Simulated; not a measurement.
# Thickness series of a Hf/GaN/TaC junction, part 6 of 7

How fast does the current through Hf/GaN/TaC fall with each added layer? The lower electrode is Hf hcp(0001), the upper one TaC rock salt(111); the barrier is GaN zinc blende(111) (whole bilayers). In the first transport cell, after relaxation, the nearest pair of electrode and barrier is Hf–N at 2.49 Å, at a slant, at the lower face and C–Ga at 2.46 Å, at a slant, at the upper one. All share a net of side 3.2 Å, which strains the lower electrode by +0.0 %, the upper one by +1.0 % and the barrier by -0.5 %, against typed lattice constants near PBE's. The first steps treat the bulk electrodes alone.

PBE DFT, plane waves, PAW files (the session's first sound run).

So far, transmission at the Fermi level (a spin, zone mean): step 5 (transmission over a wide range of energy) 0.00653; step 6 (conductance on a fine mesh, atomic planes in the barrier 4, gap between the …) 0.0102; step 7 (conductance, 32 atoms) 0.00576; step 8 (conductance, atomic planes in the barrier 8, gap between the electrodes 12.15 Å) 0.00570; step 11 (conductance, atomic planes in the barrier 14, gap between the electrodes 20.1 Å) 0.00689.

**12. Conductance, atomic planes in the barrier 16, gap between the electrodes 22.75 Å**

Level of this step: PBE DFT, plane waves, PAW files; ballistic transmission by layer matching between semi-infinite leads.

System of this step: Hf/GaN/TaC. The cell holds 42 atoms: 11 Hf, 8 N, 8 Ga, 8 C and 7 Ta. Its edges and angles: a = 3.200 Å, b = 3.200 Å, c = 79.868 Å, α = 90.0°, β = 90.0°, γ = 120.0°. Regions: left electrode, 11 atoms (11 Hf); barrier, 16 atoms (8 N and 8 Ga); right electrode, 15 atoms (8 C and 7 Ta). Vacuum lies along c.

Barrier layers are added or taken out in the middle, and the relaxed faces stay.

input.yaml reads:

```yaml
crystal:
  lattice:
    - [3.2, 0.0, 0.0]
    - [-1.6, 2.7712812921, 0.0]
    - [0.0, 0.0, 79.8677606704]
  atoms:
    - { symbol: Hf, position: [0.0, 0.0, 0.0876448762] }
    - { symbol: Hf, position: [0.33333333, 0.66666667, 0.1194385508] }
    - { symbol: Hf, position: [0.0, 0.0, 0.1512322253] }
    - { symbol: Hf, position: [0.33333333, 0.66666667, 0.1830258999] }
    - { symbol: Hf, position: [0.0, 0.0, 0.2148195744] }
    - { symbol: Hf, position: [0.33333333, 0.66666667, 0.2466132489] }
    - { symbol: Hf, position: [0.0, 0.0, 0.2784069235] }
    - { symbol: Hf, position: [0.33333333, 0.66666667, 0.310200598] }
    - { symbol: Hf, position: [0.0, 0.0, 0.3419942726] }
    - { symbol: Hf, position: [0.33333333, 0.66666667, 0.3737879471] }
    - { symbol: Hf, position: [0.0, 0.0, 0.4049063846] }
    - { symbol: "N", position: [0.33333333, 0.66666667, 0.4257788153] }
    - { symbol: Ga, position: [0.66666667, 0.33333333, 0.4364662318] }
    - { symbol: "N", position: [0.66666667, 0.33333333, 0.4601782322] }
    - { symbol: Ga, position: [0.0, 0.0, 0.4696400069] }
    - { symbol: "N", position: [0.0, 0.0, 0.493356995] }
    - { symbol: Ga, position: [0.33333333, 0.66666667, 0.5028187697] }
    - { symbol: "N", position: [0.33333333, 0.66666667, 0.5265357578] }
    - { symbol: Ga, position: [0.66666667, 0.33333333, 0.5359975325] }
    - { symbol: "N", position: [0.66666667, 0.33333333, 0.5597145206] }
    - { symbol: Ga, position: [0.0, 0.0, 0.5691762953] }
    - { symbol: "N", position: [0.0, 0.0, 0.5928932833] }
    - { symbol: Ga, position: [0.33333333, 0.66666667, 0.6023550581] }
    - { symbol: "N", position: [0.33333333, 0.66666667, 0.6260720461] }
    - { symbol: Ga, position: [0.66666667, 0.33333333, 0.6355338209] }
    - { symbol: "N", position: [0.66666667, 0.33333333, 0.6592508089] }
    - { symbol: Ga, position: [0.0, 0.0, 0.6694879071] }
    - { symbol: C, position: [0.33333333, 0.66666667, 0.6897371346] }
    - { symbol: Ta, position: [0.66666667, 0.33333333, 0.7036926394] }
    - { symbol: C, position: [0.0, 0.0, 0.7197435998] }
    - { symbol: Ta, position: [0.33333333, 0.66666667, 0.7357945601] }
    - { symbol: C, position: [0.66666667, 0.33333333, 0.7518455204] }
    - { symbol: Ta, position: [0.0, 0.0, 0.7678964808] }
    - { symbol: C, position: [0.33333333, 0.66666667, 0.7839474411] }
    - { symbol: Ta, position: [0.66666667, 0.33333333, 0.7999984014] }
    - { symbol: C, position: [0.0, 0.0, 0.8160493618] }
    - { symbol: Ta, position: [0.33333333, 0.66666667, 0.8321003221] }
    - { symbol: C, position: [0.66666667, 0.33333333, 0.8481512824] }
    - { symbol: Ta, position: [0.0, 0.0, 0.8642022428] }
    - { symbol: C, position: [0.33333333, 0.66666667, 0.8802532031] }
    - { symbol: Ta, position: [0.66666667, 0.33333333, 0.8963041634] }
    - { symbol: C, position: [0.0, 0.0, 0.9123551238] }
kpoints:
  mp_grid: { grid: [12, 12, 1] }
scf:
  occupations: { method: fermi_dirac, width: 0.1 }
  max_iter: 150
hamiltonian:
  xc: pbe
output:
  transmission:
    kmesh: [30, 30]
    e_range: [-0.26, 0.27]
    de: 0.0375
    leads: [[4, 6], [34, 36]]
```

On the command line:

```
> dft run input.yaml --threads 4 --pin off --max-ram 12288MiB --backend cpu --events-out ev --progress --plain --runs-dir out
```

Numbers of over 12 decimals in the logs are rounded to 6 here.

What it wrote:

```text
[...]
Crystal: 42 atoms, lattice volume = 708.275 Å³
Basis set: ecut = 420 eV, 14043 PW (Γ)
Bands: 332, of which v1, the nominal top of the filled ones, is band 277 counted from 1 (276 counted from 0)
Symmetry: 6 space group operations
[...]
k-points: 19 of 144 (time reversal used)
[...]
filled         : 16.3 meV under the level at which it is neutral
    channels       : 1.280000e0 a spin
[...]
slowest decay  : 0.0580 /Å at (0.3000, 0.3000)
  junction   : crystal 0 to crystal 1, 20.27 to 64.01 Å
    transmission   : 4.440897e-3 a spin
[...]
resistance     : 2.9619e-1 Ω µm² beyond half of each lead's own
[key lines of the parts left out:]
SCF converged after 14 iterations
Free energy (F): -277813.140904 eV
Fermi energy:    13.373225 eV
```

The job ended after 11 min (4 threads of Arm Neoverse V1, shared host; peak memory 6.2 GiB).

One spin. Transmission, zone mean against energy, zero at the Fermi level:

```csv
energy (eV),"transmission, zone mean"
-0.260,8.6e-7
-0.223,1.3e-6
-0.185,1.0e-5
-0.147,9.1e-5
-0.110,2.3e-4
-0.072,0.00209
-0.035,0.00403
0.003,0.00444
0.040,0.00410
0.077,0.00342
0.115,0.00276
0.152,0.00261
0.190,0.00259
0.228,0.00203
0.265,0.00138
```

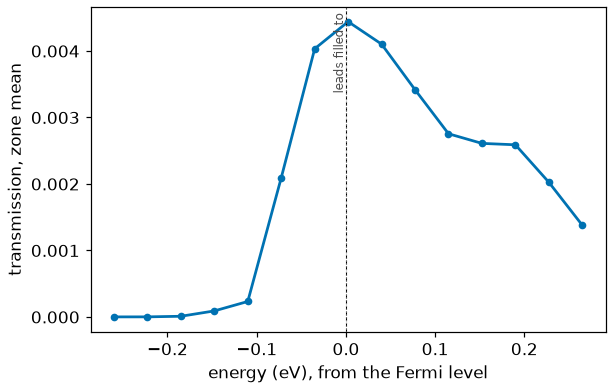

Transmission, zone mean against energy.

G = 3.4e12 S/m² (1/G = 0.298 Ω µm²), 0.62 times the step before of this kind, a change inside the error estimates. The largest error estimate is 82 %, from the leads' potential steps. In the worse lead the potential repeats within 88 meV, which the program flags as too much for a lead, so G carries that doubt.

**13. Comparing the runs**

Times are for 4 threads of Arm Neoverse V1, shared host. Results by setting:

```csv
no.,gap between the electrodes (Å),junction conductance (S/m²),resistance-area product beyond the leads (Ω um²),time,memory (GiB)
1,6.85,8.60e12,0.1149,5.6 min,4.3
2,9.5,4.95e12,0.2005,6.6 min,4.6
3,12.15,5.01e12,0.1984,7 min,4.9
4,14.8,5.99e12,0.1658,8.1 min,5.2
5,17.45,6.52e12,0.152,8.2 min,5.6
6,20.1,5.44e12,0.1827,10 min,5.9
7,22.75,3.36e12,0.2962,11 min,6.2
```

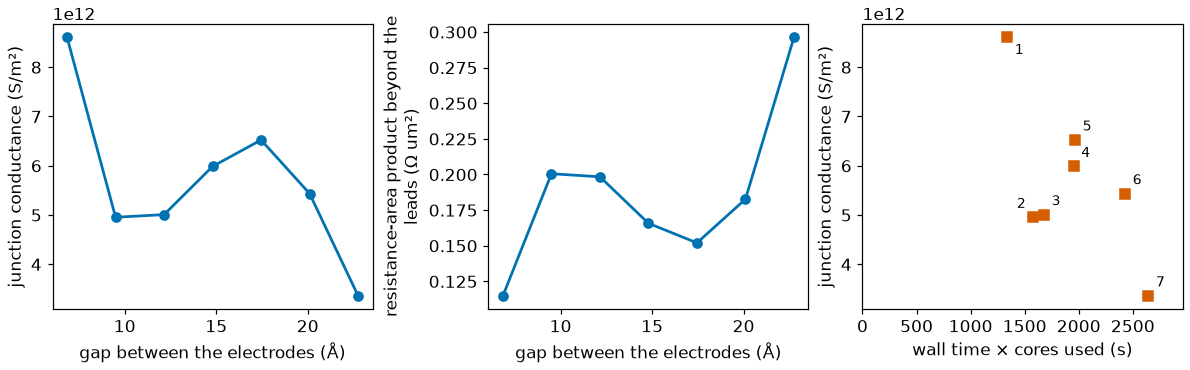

The series as plots; the last panel sets the first result against cost, with the runs numbered as in the table.

The runs together. The transmission, zone mean by energy, zero at the Fermi level:

```csv
energy (eV),6.85,9.5,12.15,17.45,20.1,22.75
-0.260,0.00352,8.0e-4,1.1e-4,8.9e-6,2.5e-6,8.6e-7
-0.223,0.00375,8.5e-4,1.3e-4,1.2e-5,3.7e-6,1.3e-6
-0.185,0.00431,0.00121,2.2e-4,4.2e-5,2.0e-5,1.0e-5
-0.147,0.00505,0.00159,4.9e-4,2.1e-4,1.4e-4,9.1e-5
-0.110,0.00640,0.00230,9.5e-4,4.8e-4,3.4e-4,2.3e-4
-0.072,0.00795,0.00495,0.00590,0.00442,0.00317,0.00209
-0.035,0.00894,0.00558,0.00564,0.00645,0.00564,0.00403
0.003,0.0102,0.00576,0.00570,0.00773,0.00689,0.00444
0.040,0.0107,0.00599,0.00605,0.00900,0.00739,0.00410
0.077,0.0114,0.00628,0.00667,0.0103,0.00724,0.00342
0.115,0.0115,0.00683,0.00759,0.0115,0.00659,0.00276
0.152,0.0126,0.00740,0.00893,0.0120,0.00576,0.00261
0.190,0.0144,0.00828,0.0104,0.0120,0.00578,0.00259
0.228,0.0157,0.00861,0.0120,0.0117,0.00599,0.00203
0.265,0.0165,0.00894,0.0139,0.0145,0.00416,0.00138
```

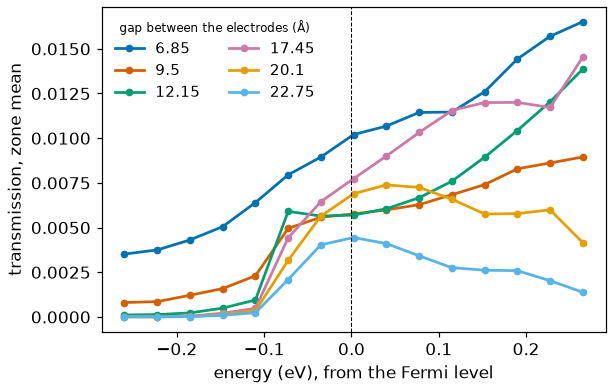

Transmission, zone mean, plotted against energy.

**14. Fit against thickness**

This step: Fit of the logarithm of the conductance against the barrier's thickness, from PBE DFT, plane waves, PAW files.

No new run: the logarithm is fitted against the thickness.

This step gave:

* decay constant of the conductance: 0.03 Å⁻¹
* r.m.s. misfit of ln G: 0.21

From the end points alone, β = ln(8.6e+12 / 3.36e+12) / 15.90 Å = 0.94 / 15.90 Å = 0.06 Å⁻¹. One end point carries an error estimate of 82 %; a factor of 1.8 on it would move β by 0.04 Å⁻¹.

**15. The same cell, other settings, 32 atoms**

This step: PBE DFT, plane waves, PAW files; ballistic transmission by layer matching between semi-infinite leads; changed: output.transmission.leads = null, output.transmission.kmesh = [18, 18].

System of this step: Hf/GaN/TaC. The cell holds 32 atoms: 11 Hf, 3 N, 3 Ga, 8 C and 7 Ta. Cell: a = 3.200 Å, b = 3.200 Å, c = 66.618 Å, α = 90.0°, β = 90.0°, γ = 120.0°. Regions: left electrode, 11 atoms (11 Hf); barrier, 6 atoms (3 N and 3 Ga); right electrode, 15 atoms (8 C and 7 Ta). Vacuum lies along c.

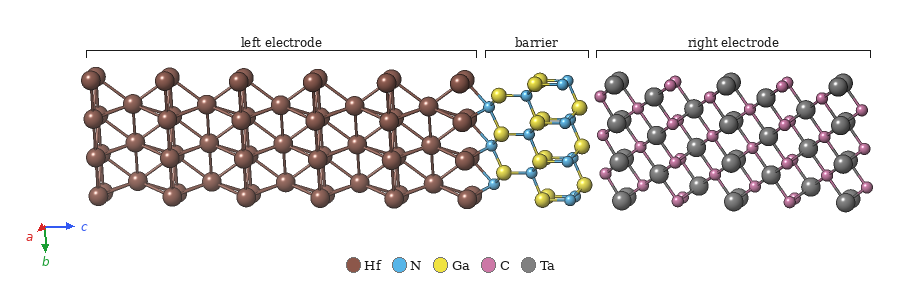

The cell of this step (hafnium brown, nitrogen blue, gallium yellow, carbon pink, tantalum grey). Bonds to atoms that aren't drawn are left out. 1×3×1 cells are drawn. Some periodic images of atoms are drawn too.

This run repeats an earlier one, its twin (the spectrum run, 6 atomic planes between the electrodes), with two settings changed (output.transmission.kmesh, output.transmission.leads; files written aside). It is meant to test whether the mesh across the current is converged and whether the program finds a usable lead, or takes the one named. Where the input is shown as a difference, that is against the step before, not the twin.

input.yaml reads:

```yaml
crystal:
  lattice:
    - [3.2, 0.0, 0.0]
    - [-1.6, 2.7712812921, 0.0]
    - [0.0, 0.0, 66.6181932423]
  atoms:
    - { symbol: Hf, position: [0.0, 0.0, 0.1050764012] }
    - { symbol: Hf, position: [0.33333333, 0.66666667, 0.14319346] }
    - { symbol: Hf, position: [0.0, 0.0, 0.1813105188] }
    - { symbol: Hf, position: [0.33333333, 0.66666667, 0.2194275776] }
    - { symbol: Hf, position: [0.0, 0.0, 0.2575446364] }
    - { symbol: Hf, position: [0.33333333, 0.66666667, 0.2956616952] }
    - { symbol: Hf, position: [0.0, 0.0, 0.333778754] }
    - { symbol: Hf, position: [0.33333333, 0.66666667, 0.3718958128] }
    - { symbol: Hf, position: [0.0, 0.0, 0.4100128716] }
    - { symbol: Hf, position: [0.33333333, 0.66666667, 0.4481299304] }
    - { symbol: Hf, position: [0.0, 0.0, 0.4854374555] }
    - { symbol: "N", position: [0.33333333, 0.66666667, 0.5104611648] }
    - { symbol: Ga, position: [0.66666667, 0.33333333, 0.5232741815] }
    - { symbol: "N", position: [0.66666667, 0.33333333, 0.5517022172] }
    - { symbol: Ga, position: [0.0, 0.0, 0.5630458265] }
    - { symbol: "N", position: [0.0, 0.0, 0.5914798418] }
    - { symbol: Ga, position: [0.33333333, 0.66666667, 0.6037529772] }
    - { symbol: C, position: [0.66666667, 0.33333333, 0.6280295356] }
    - { symbol: Ta, position: [0.0, 0.0, 0.6447606246] }
    - { symbol: C, position: [0.33333333, 0.66666667, 0.6640039303] }
    - { symbol: Ta, position: [0.66666667, 0.33333333, 0.683247236] }
    - { symbol: C, position: [0.0, 0.0, 0.7024905417] }
    - { symbol: Ta, position: [0.33333333, 0.66666667, 0.7217338474] }
    - { symbol: C, position: [0.66666667, 0.33333333, 0.7409771531] }
    - { symbol: Ta, position: [0.0, 0.0, 0.7602204588] }
    - { symbol: C, position: [0.33333333, 0.66666667, 0.7794637645] }
    - { symbol: Ta, position: [0.66666667, 0.33333333, 0.7987070703] }
    - { symbol: C, position: [0.0, 0.0, 0.817950376] }
    - { symbol: Ta, position: [0.33333333, 0.66666667, 0.8371936817] }
    - { symbol: C, position: [0.66666667, 0.33333333, 0.8564369874] }
    - { symbol: Ta, position: [0.0, 0.0, 0.8756802931] }
    - { symbol: C, position: [0.33333333, 0.66666667, 0.8949235988] }
kpoints:
  mp_grid: { grid: [12, 12, 1] }
scf:
  occupations: { method: fermi_dirac, width: 0.1 }
  max_iter: 150
hamiltonian:
  xc: pbe
output:
  transmission: { kmesh: [18, 18], e_range: [-2.5, 2.5], de: 0.1 }
  dos: { projected: true, e_range: [-6, 5], de: 0.05 }
  write_potential: true
  write_density: true
  volumetric_format: npy
```

What it wrote:

```text
[...]
Crystal: 32 atoms, lattice volume = 590.777 Å³
Basis set: ecut = 420 eV, 11707 PW (Γ)
Bands: 278, of which v1, the nominal top of the filled ones, is band 232 counted from 1 (231 counted from 0)
Symmetry: 6 space group operations
[...]
k-points: 19 of 144 (time reversal used)
[...]
SCF iter   1: F=—  HF=-256975.608060 eV  |F-HF|=—  |Δ(HF+E_count)|=         —  Δρ=1.82e-2  dr2=3.70e2  ethr=1.77e-3  ⟨swp⟩=7.0  Hψ=21389  notcnv=0  defer=50
[...]
SCF iter  11: F=-256973.961124 eV  HF=-256973.961124 eV  |F-HF|=2.41e-8  |Δ(HF+E_count)|=   3.04e-7  Δρ=1.95e-6  dr2=3.42e-8  ethr=2.16e-11  ⟨swp⟩=15.9  Hψ=25679  notcnv=0
SCF 1 converged in 11 iterations: F = -256973.961124 eV  dr2 = 3.42e-8
[...]
transmission: 578 of 5772 steps passed
transmission: 1155 of 5772 steps passed
[...]
transmission: 5772 of 5772 steps passed
[...]
SCF converged after 11 iterations
Free energy (F): -256973.961124 eV
[...]
Internal energy: -256973.397941 eV  (E = F + TS)
E sigma→0 (E₀):  -256973.679532 eV
Entropy (-TS):   -0.563183 eV (-17.599 meV/atom)
Fermi energy:    13.895274 eV
[...]
--- Band table (eV; the first three rows and the last of 19) ---
  k-point 0: bands = [... 228 lower, 14.1450, 14.1450, 14.2153, 14.2717, 14.3687, 14.4431, 14.5254, 14.6217, ... 42 higher]
  k-point 1: bands = [... 228 lower, 14.2272, 14.2406, 14.3104, 14.4658, 14.5016, 14.5377, 14.5698, 14.5917, ... 42 higher]
  k-point 2: bands = [... 228 lower, 13.9163, 13.9592, 13.9825, 14.0858, 14.1979, 14.2264, 14.3122, 14.3630, ... 42 higher]
  k-point 18: bands = [... 228 lower, 13.2673, 13.7210, 13.7513, 13.7799, 13.8888, 13.8891, 14.0456, 14.0638, ... 42 higher]
--- Transmission ---
  basis      : 85 plane waves across, 104 finite elements along
  points     : 37, standing for a mesh of 18 x 18
[...]
channels       : 6.296296e-1 a spin
[...]
slowest decay  : 0.0289 /Å at (0.1111, 0.1111)
[...]
channels       : 1.333333e0 a spin
[...]
slowest decay  : 0.2528 /Å at (0.3333, 0.3333)
  junction   : crystal 0 to crystal 1, 19.12 to 50.53 Å
    transmission   : 6.185783e-3 a spin
[...]
junction   : crystal 0 to crystal 0, 19.12 to 80.66 Å
    transmission   : 2.296114e-12 a spin
[...]
junction   : crystal 1 to crystal 0, 53.10 to 80.66 Å
    transmission   : 3.471867e-11 a spin
[...]
junction   : crystal 1 to crystal 1, 53.10 to 117.15 Å
    transmission   : 1.743479e-11 a spin
[...]
```

Run time: 8.1 min. Hardware: 4 threads; peak memory 5.5 GiB.

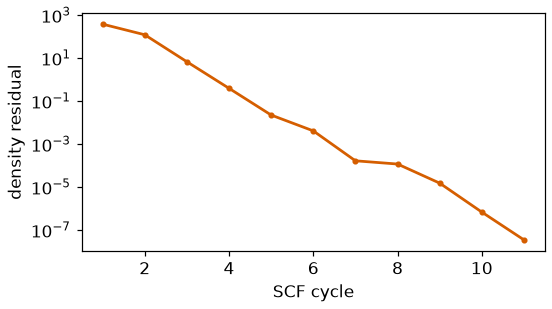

Residual by cycle in this run.

The run finished with changed settings (output.transmission.leads = null and output.transmission.kmesh = [18, 18]); it serves as a test.

The transmission at the Fermi level, both spins, is 0.0124 against 0.0131 in the twin: a change of -5 %, at 1.5 times the CPU time.

Side by side:

```csv
quantity,this run,sound run,difference
"transmission at the Fermi level (a spin, zone mean)",0.0061858,0.0065293,-3.4e-4
channels of the lower lead,0.62963,0.70833,-0.0787
channels of the upper lead,1.3333,1.2083,0.125
```

One result that differs is the channels of the lower lead, 0.630 against 0.708.

[end of part 6 of 7]

[Logs are printed without paths, hosts, clocks, repeated set-up lines and the standing remarks that a program may print on its own settings, such as how far it seeks lower states.]

[Hosts, paths, dates, database ids (printed as entryN), source tags and the programs' standing remarks are cut or masked in the printed files.]
